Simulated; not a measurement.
**Geometry relaxation, with input and output: ZnB31As32 (charge −1) (part 1 of 2)**

ZnB31As32 (defect cell, 64 atoms in the cell, total charge −1), computed with DFT, PBEsol, PAW, plane waves.

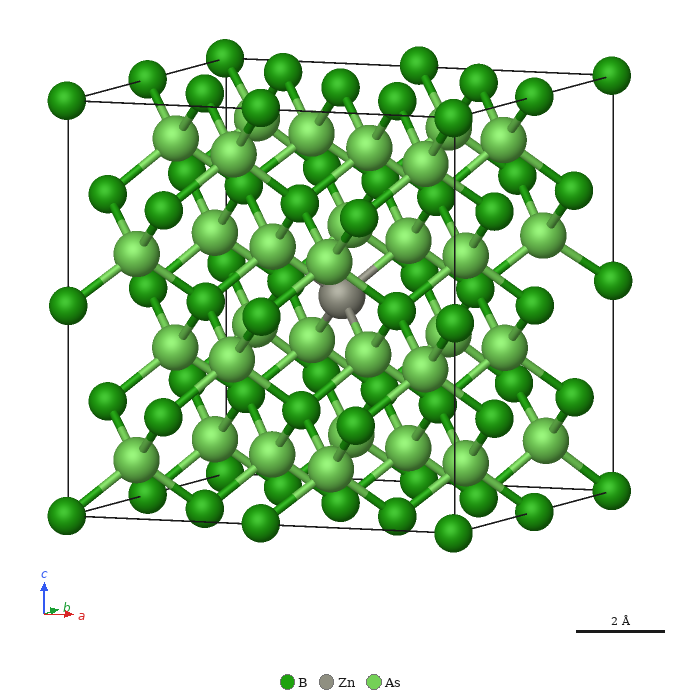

The input geometry (ball-and-stick view of the cell of the calculation, seen slightly off an axis). Near neighbours in the crystal (not all of them lie inside the picture): B has 4 As at 1.98 to 2.14 Å; Zn has 4 As at 2.04 to 2.08 Å; As has 4 B at 1.98 to 2.14 Å; As has 3 B at 2.02 to 2.11 Å and 1 Zn at 2.04 to 2.08 Å.

The input:
```yaml
crystal:
  lattice:
    - [9.535764, 0.000000, 0.000000]
    - [0.000000, 9.535764, 0.000000]
    - [0.000000, 0.000000, 9.535764]
  atoms:
    - { symbol: B, position: [0.996905, 0.998985, 0.999555] }
    - { symbol: B, position: [0.999959, 0.000633, 0.505494] }
    - { symbol: B, position: [0.001516, 0.498449, 0.000169] }
    - { symbol: B, position: [0.001986, 0.500616, 0.497254] }
    - { symbol: B, position: [0.498436, 0.999530, 0.002961] }
    - { symbol: B, position: [0.500526, 0.998709, 0.500712] }
    - { symbol: B, position: [0.500546, 0.498333, 0.001397] }
    - { symbol: B, position: [0.251872, 0.248103, 0.002130] }
    - { symbol: B, position: [0.253651, 0.249773, 0.500818] }
    - { symbol: B, position: [0.248173, 0.751666, 0.002051] }
    - { symbol: B, position: [0.254712, 0.756936, 0.498476] }
    - { symbol: B, position: [0.749109, 0.249438, 0.004288] }
    - { symbol: B, position: [0.748922, 0.246487, 0.499198] }
    - { symbol: B, position: [0.753852, 0.751962, 0.997173] }
    - { symbol: B, position: [0.745247, 0.751642, 0.500694] }
    - { symbol: B, position: [0.246506, 0.999133, 0.247705] }
    - { symbol: B, position: [0.248734, 0.996797, 0.746254] }
    - { symbol: B, position: [0.256108, 0.498282, 0.253286] }
    - { symbol: B, position: [0.249275, 0.501153, 0.755063] }
    - { symbol: B, position: [0.744654, 0.997552, 0.248427] }
    - { symbol: B, position: [0.751263, 0.002934, 0.748120] }
    - { symbol: B, position: [0.750834, 0.501405, 0.248653] }
    - { symbol: B, position: [0.746843, 0.501505, 0.747994] }
    - { symbol: B, position: [0.001085, 0.247393, 0.250481] }
    - { symbol: B, position: [0.998960, 0.252731, 0.748683] }
    - { symbol: B, position: [0.001266, 0.753664, 0.250260] }
    - { symbol: B, position: [0.002308, 0.746957, 0.748548] }
    - { symbol: B, position: [0.501360, 0.248604, 0.249890] }
    - { symbol: B, position: [0.496149, 0.251707, 0.747203] }
    - { symbol: B, position: [0.499057, 0.750297, 0.248271] }
    - { symbol: B, position: [0.501891, 0.747455, 0.751713] }
    - { symbol: Zn, position: [0.503134, 0.500844, 0.500127] }
    - { symbol: As, position: [0.124456, 0.127660, 0.126393] }
    - { symbol: As, position: [0.127181, 0.122412, 0.623335] }
    - { symbol: As, position: [0.123831, 0.625316, 0.125728] }
    - { symbol: As, position: [0.123322, 0.625910, 0.622960] }
    - { symbol: As, position: [0.627831, 0.126405, 0.125630] }
    - { symbol: As, position: [0.623547, 0.126845, 0.624471] }
    - { symbol: As, position: [0.622727, 0.627713, 0.125041] }
    - { symbol: As, position: [0.623626, 0.626588, 0.624432] }
    - { symbol: As, position: [0.374292, 0.374832, 0.125274] }
    - { symbol: As, position: [0.374338, 0.377678, 0.625347] }
    - { symbol: As, position: [0.374689, 0.873410, 0.121971] }
    - { symbol: As, position: [0.372921, 0.873587, 0.626645] }
    - { symbol: As, position: [0.874703, 0.375234, 0.124814] }
    - { symbol: As, position: [0.874317, 0.376017, 0.624654] }
    - { symbol: As, position: [0.877093, 0.875821, 0.127862] }
    - { symbol: As, position: [0.869909, 0.877163, 0.621700] }
    - { symbol: As, position: [0.370692, 0.128987, 0.378678] }
    - { symbol: As, position: [0.375927, 0.126924, 0.873383] }
    - { symbol: As, position: [0.374889, 0.624841, 0.375329] }
    - { symbol: As, position: [0.374278, 0.623265, 0.872540] }
    - { symbol: As, position: [0.872540, 0.123952, 0.376654] }
    - { symbol: As, position: [0.873809, 0.122829, 0.871408] }
    - { symbol: As, position: [0.873748, 0.623793, 0.377455] }
    - { symbol: As, position: [0.871753, 0.621613, 0.877910] }
    - { symbol: As, position: [0.124408, 0.372666, 0.372432] }
    - { symbol: As, position: [0.125101, 0.374300, 0.875548] }
    - { symbol: As, position: [0.126456, 0.873025, 0.376663] }
    - { symbol: As, position: [0.129219, 0.877454, 0.873202] }
    - { symbol: As, position: [0.622842, 0.374037, 0.376378] }
    - { symbol: As, position: [0.624688, 0.376858, 0.873436] }
    - { symbol: As, position: [0.625611, 0.875097, 0.374230] }
    - { symbol: As, position: [0.626639, 0.874158, 0.872197] }
  symmetry: { detect: false }
kpoints:
  mp_grid: { grid: [1, 1, 1], shift: [0.25, 0.25, 0.25] }
hamiltonian:
  xc: pbesol
total_charge: -1
scf:
  occupations: { method: fermi_dirac, width: 0.01 }
relax:
  f_tol: 0.03
  max_steps: 80
  escape_saddle: false
  adjacent_minimum: "off"
output:
  forces: true
  eigenvalues: true
  populations: true
  charged_corrections: { epsilon: 9.8 }
```

Hardware: 8 threads of Intel Xeon @ 2.50GHz, 18 GiB of memory available, shared host.

Command:
```bash
dft run in.yaml --threads 8 --pin off --max-ram 17100MiB --runs-dir r --events-out ev --progress --plain
```

Output:
```
Pseudopotentials: kind: paw
Functional definition: PBEsol
  exchange = pbesol_x
  correlation = pbesol_c
Crystal: 64 atoms, lattice volume = 867.095 Å³
Basis set: ecut = 420 eV, 16879 PW (Γ), exchange–correlation on 128×128×128 points (8 copies of the dense FFT grid, shifted against one another)
Bands: 357, of which v1, the nominal top of the filled ones, is band 293 counted from 1 (292 counted from 0)
Symmetry: 1 space group operations
k-points: 1
Non-local potential: B, projectors of the file, l = 0: 2, l = 1: 2, l = 2: 1
Non-local potential: Zn, projectors of the file, l = 0: 2, l = 1: 2, l = 2: 3, l = 3: 1
Non-local potential: As, projectors of the file, l = 0: 2, l = 1: 2, l = 2: 3, l = 3: 1
PAW form: soft (Blöchl's): semilocal exchange-correlation on the pseudo side does not see the compensation charge
PAW frozen core: B, regenerated for the run's functional, and the local potential with it (the file was generated under x = pbe(κ = 0.804, μ = 0.2195149727645171), c = pbe(β = 0.06672455060314922))
PAW frozen core: Zn, regenerated for the run's functional, and the local potential with it (the file was generated under x = pbe(κ = 0.804, μ = 0.2195149727645171), c = pbe(β = 0.06672455060314922))
PAW frozen core: As, regenerated for the run's functional, and the local potential with it (the file was generated under x = pbe(κ = 0.804, μ = 0.2195149727645171), c = pbe(β = 0.06672455060314922))
PAW one-centre angular grid: B, 110 points (default); XC on 64 Gauss nodes
PAW one-centre angular grid: Zn, 590 points (default); XC on 64 Gauss nodes
PAW one-centre angular grid: As, 590 points (default); XC on 64 Gauss nodes
Initial density: superposition of atomic densities (neutral atoms scaled as one to the charged cell's electrons: chi_scale 0, normalization atom), corrected by the library's trained network
Initial wavefunctions: pseudopotential atomic-orbital guess
Functional: x = pbesol(κ = 0.804, μ = 0.12345679012345678), c = pbesol(β = 0.046)
SCF iter   1: F=—  HF=-162017.347877 eV  |F-HF|=—  |Δ(HF+E_count)|=         —  Δρ=7.41e-3  dr2=4.41e-1  ethr=1.77e-3  ⟨swp⟩=6.0  Hψ=1363  notcnv=0
preconditioner: auto → Resta (q_TF=auto, 2.556 Å⁻¹)  ε∞=4.8  [insulator: Δε(μ)=1.699 eV  Ē_g=10.541 eV  σ=0.010 eV  W_gap=1.00  n_scr=250 (ndim 8)  ℏωp=20.6 eV  f_vac=0.001  D(μ)=0.00/eV (n_scr^D=0)  ε∞_Penn≈4.8]
SCF iter   2: F=—  HF=-162017.203056 eV  |F-HF|=—  |Δ(HF+E_count)|=   1.45e-1  Δρ=3.78e-3  dr2=1.15e-1  ethr=7.52e-5  ⟨swp⟩=2.0  Hψ=518  notcnv=0  defer=58
SCF iter   3: F=—  HF=-162017.173796 eV  |F-HF|=—  |Δ(HF+E_count)|=   2.93e-2  Δρ=2.72e-3  dr2=4.47e-2  ethr=1.96e-5  ⟨swp⟩=3.0  Hψ=428  notcnv=0  defer=58
SCF iter   4: F=—  HF=-162017.154173 eV  |F-HF|=—  |Δ(HF+E_count)|=   1.96e-2  Δρ=6.22e-4  dr2=3.17e-3  ethr=7.63e-6  ⟨swp⟩=3.0  Hψ=425  notcnv=0  defer=58
SCF iter   5: F=—  HF=-162017.154711 eV  |F-HF|=—  |Δ(HF+E_count)|=   5.37e-4  Δρ=1.78e-4  dr2=2.57e-4  ethr=5.41e-7  ⟨swp⟩=2.0  Hψ=518  notcnv=0  defer=58
SCF iter   6: F=-162017.154805 eV  HF=-162017.154805 eV  |F-HF|=1.35e-7  |Δ(HF+E_count)|=   9.45e-5  Δρ=4.71e-5  dr2=1.55e-5  ethr=3.84e-9  ⟨swp⟩=8.0  Hψ=1742  notcnv=0
SCF 1 converged in 6 iterations: F = -162017.154805 eV  dr2 = 1.55e-5
  greatest PAW one-centre occupation: 0.999 electrons in one spin orbital (limit 2), on the As atom at site 39 (counted from 0), in its partial waves of l = 2
relax step   1: F+E_penalty+E_count = -162017.15480497 eV  Δ(F+E_penalty+E_count) = +0.000e0 eV  max|allowed force component| = 3.461e0 eV/Å  Δτ_max = 0.0000 Å  (6 SCF iters, dr2 threshold 2.25e-5 eV, accepted)
Initial density: handed on by an earlier stage of this run
Initial wavefunctions: those handed on with the density
iter 1 solved again at ethr=6.86e-5 eV; its pass at ethr=3.10e-3 eV (dr2=4.02e-1 eV) is discarded
SCF iter   1: F=—  HF=-162019.723431 eV  |F-HF|=—  |Δ(HF+E_count)|=         —  Δρ=8.07e-3  dr2=3.95e-1  ethr=6.86e-5  ⟨swp⟩=1.0  Hψ=1187  notcnv=0  defer=58
preconditioner: auto → Resta (q_TF=auto, 2.556 Å⁻¹)  ε∞=4.8  [insulator: Δε(μ)=1.690 eV  Ē_g=10.533 eV  σ=0.010 eV  W_gap=1.00  n_scr=250 (ndim 8)  ℏωp=20.6 eV  f_vac=0.000  D(μ)=0.00/eV (n_scr^D=0)  ε∞_Penn≈4.8]
SCF iter   2: F=—  HF=-162019.648416 eV  |F-HF|=—  |Δ(HF+E_count)|=   7.50e-2  Δρ=3.86e-3  dr2=9.04e-2  ethr=6.75e-5  ⟨swp⟩=2.0  Hψ=391  notcnv=0  defer=58
SCF iter   3: F=—  HF=-162019.639690 eV  |F-HF|=—  |Δ(HF+E_count)|=   8.73e-3  Δρ=2.48e-3  dr2=3.11e-2  ethr=1.54e-5  ⟨swp⟩=2.0  Hψ=531  notcnv=0  defer=58
SCF iter   4: F=—  HF=-162019.625704 eV  |F-HF|=—  |Δ(HF+E_count)|=   1.40e-2  Δρ=5.04e-4  dr2=1.89e-3  ethr=5.30e-6  ⟨swp⟩=3.0  Hψ=419  notcnv=0  defer=58
SCF iter   5: F=—  HF=-162019.625759 eV  |F-HF|=—  |Δ(HF+E_count)|=   5.47e-5  Δρ=1.48e-4  dr2=2.05e-4  ethr=3.23e-7  ⟨swp⟩=2.0  Hψ=497  notcnv=0  defer=58
SCF iter   6: F=-162019.625738 eV  HF=-162019.625750 eV  |F-HF|=1.21e-5  |Δ(HF+E_count)|=   8.30e-6  Δρ=3.27e-5  dr2=1.16e-5  ethr=1.71e-8  ⟨swp⟩=8.0  Hψ=1624  notcnv=0
SCF 2 converged in 6 iterations: F = -162019.625738 eV  dr2 = 1.16e-5
  greatest PAW one-centre occupation: 0.999 electrons in one spin orbital (limit 2), on the As atom at site 47 (counted from 0), in its partial waves of l = 2
relax step   2: F+E_penalty+E_count = -162019.62573828 eV  Δ(F+E_penalty+E_count) = -2.471e0 eV  max|allowed force component| = 5.083e-1 eV/Å  Δτ_max = 0.1980 Å  (6 SCF iters, dr2 threshold 1.00e-4 eV, accepted)
SCF iter   1: F=—  HF=-162019.795202 eV  |F-HF|=—  |Δ(HF+E_count)|=         —  Δρ=2.56e-3  dr2=6.28e-2  ethr=6.33e-5  ⟨swp⟩=4.0  Hψ=566  notcnv=0  defer=58
preconditioner: auto → Resta (q_TF=auto, 2.556 Å⁻¹)  ε∞=4.8  [insulator: Δε(μ)=1.669 eV  Ē_g=10.522 eV  σ=0.010 eV  W_gap=1.00  n_scr=250 (ndim 8)  ℏωp=20.6 eV  f_vac=0.000  D(μ)=0.00/eV (n_scr^D=0)  ε∞_Penn≈4.8]
SCF iter   2: F=—  HF=-162019.781297 eV  |F-HF|=—  |Δ(HF+E_count)|=   1.39e-2  Δρ=1.32e-3  dr2=1.43e-2  ethr=1.07e-5  ⟨swp⟩=2.0  Hψ=417  notcnv=0  defer=58
SCF iter   3: F=—  HF=-162019.778036 eV  |F-HF|=—  |Δ(HF+E_count)|=   3.26e-3  Δρ=1.96e-4  dr2=3.07e-4  ethr=2.43e-6  ⟨swp⟩=2.0  Hψ=430  notcnv=0  defer=58
SCF iter   4: F=—  HF=-162019.777980 eV  |F-HF|=—  |Δ(HF+E_count)|=   5.60e-5  Δρ=7.39e-5  dr2=4.32e-5  ethr=5.24e-8  ⟨swp⟩=2.0  Hψ=572  notcnv=0  defer=58
SCF iter   5: F=—  HF=-162019.777974 eV  |F-HF|=—  |Δ(HF+E_count)|=   5.38e-6  Δρ=5.15e-5  dr2=1.70e-5  ethr=2.76e-9  ⟨swp⟩=12.0  Hψ=1660  notcnv=0
SCF iter   6: F=-162019.777967 eV  HF=-162019.777969 eV  |F-HF|=1.62e-6  |Δ(HF+E_count)|=   5.74e-6  Δρ=1.54e-5  dr2=2.20e-6  ethr=2.76e-9  ⟨swp⟩=5.0  Hψ=1051  notcnv=0
SCF 3 converged in 6 iterations: F = -162019.777967 eV  dr2 = 2.20e-6
  greatest PAW one-centre occupation: 0.999 electrons in one spin orbital (limit 2), on the As atom at site 55 (counted from 0), in its partial waves of l = 2
relax step   3: F+E_penalty+E_count = -162019.77796706 eV  Δ(F+E_penalty+E_count) = -1.522e-1 eV  max|allowed force component| = 7.111e-2 eV/Å  Δτ_max = 0.0335 Å  (6 SCF iters, dr2 threshold 1.61e-5 eV, accepted)
SCF iter   1: F=—  HF=-162019.779806 eV  |F-HF|=—  |Δ(HF+E_count)|=         —  Δρ=3.96e-4  dr2=1.48e-3  ethr=3.36e-6  ⟨swp⟩=3.0  Hψ=564  notcnv=0  defer=58
preconditioner: auto → Resta (q_TF=auto, 2.556 Å⁻¹)  ε∞=4.8  [insulator: Δε(μ)=1.671 eV  Ē_g=10.517 eV  σ=0.010 eV  W_gap=1.00  n_scr=250 (ndim 8)  ℏωp=20.6 eV  f_vac=0.000  D(μ)=0.00/eV (n_scr^D=0)  ε∞_Penn≈4.8]
SCF iter   2: F=—  HF=-162019.779496 eV  |F-HF|=—  |Δ(HF+E_count)|=   3.10e-4  Δρ=2.06e-4  dr2=3.35e-4  ethr=2.52e-7  ⟨swp⟩=1.0  Hψ=411  notcnv=0  defer=58
SCF iter   3: F=—  HF=-162019.779387 eV  |F-HF|=—  |Δ(HF+E_count)|=   1.09e-4  Δρ=4.11e-5  dr2=1.07e-5  ethr=5.72e-8  ⟨swp⟩=2.0  Hψ=425  notcnv=0  defer=58
SCF iter   4: F=—  HF=-162019.780361 eV  |F-HF|=—  |Δ(HF+E_count)|=   9.74e-4  Δρ=3.10e-5  dr2=4.95e-6  ethr=1.83e-9  ⟨swp⟩=3.0  Hψ=484  notcnv=0  defer=58
SCF iter   5: F=—  HF=-162019.780358 eV  |F-HF|=—  |Δ(HF+E_count)|=   2.36e-6  Δρ=6.71e-6  dr2=3.26e-7  ethr=8.44e-10  ⟨swp⟩=3.0  Hψ=413  notcnv=0  defer=58
SCF iter   6: F=-162019.780358 eV  HF=-162019.780358 eV  |F-HF|=1.34e-8  |Δ(HF+E_count)|=   2.57e-8  Δρ=2.00e-6  dr2=3.30e-8  ethr=1.71e-11  ⟨swp⟩=9.0  Hψ=1446  notcnv=0
SCF 4 converged in 6 iterations: F = -162019.780358 eV  dr2 = 3.30e-8
  greatest PAW one-centre occupation: 0.999 electrons in one spin orbital (limit 2), on the As atom at site 63 (counted from 0), in its partial waves of l = 2
relax step   4: F+E_penalty+E_count = -162019.78035835 eV  Δ(F+E_penalty+E_count) = -2.391e-3 eV  max|allowed force component| = 1.500e-2 eV/Å  Δτ_max = 0.0058 Å  (6 SCF iters, accepted)
```

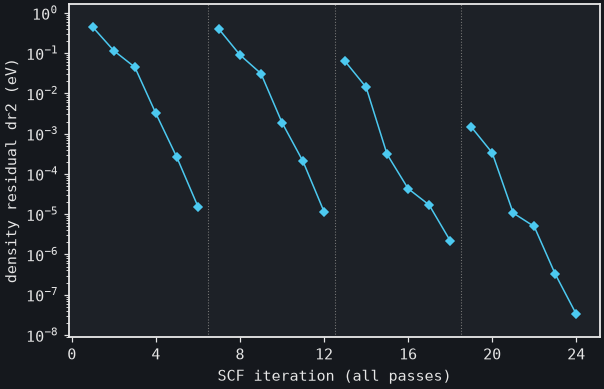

Convergence of the self-consistent field: density residual dr2 against the SCF iteration. The dotted lines part the SCF passes of the relaxation: geometry steps, rejected trials and re-solves on a re-selected basis. The passes take 6, 6, 6 and 6 iterations.

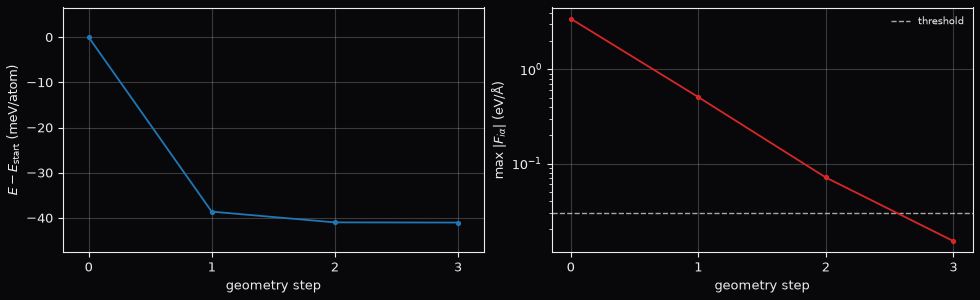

Progress of the relaxation, step by step (the first geometry is step 0 here and step 1 in the log).

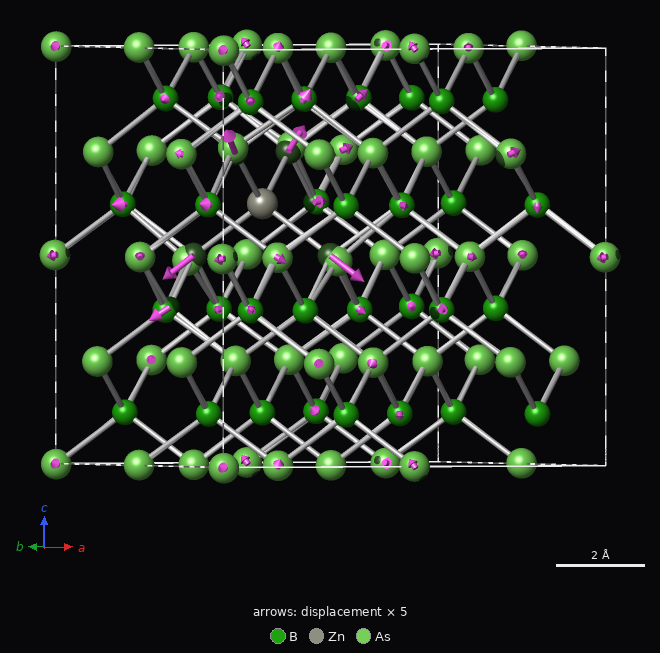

Start (faint) and end (solid) with the displacements as pink arrows, magnified 5 times (ball-and-stick view of the cell of the calculation (origin shifted), seen at an oblique angle). The energy falls by 41.0 meV per atom in 3 geometry steps. The largest force component goes from 3.5 to 0.015 eV/Å. The largest moves, 0.20 Å, are those of As40, As42 and As61. By element the largest moves are As 0.20 Å, B 0.12 Å, Zn 0.03 Å. The lattice vectors keep their values. Distances before and after: Zn32–As40 2.040 → 2.252 Å, Zn32–As42 2.077 → 2.253 Å, B18–As35 2.130 → 2.039 Å, B9–As49 1.982 → 2.069 Å. Among the angles that change: B28–As61–Zn32 111.7° → 105.7°, B31–As40–Zn32 111.0° → 105.3°, B9–As57–B18 106.7° → 112.2°. (Atoms are counted from 1 in the order of the input.)
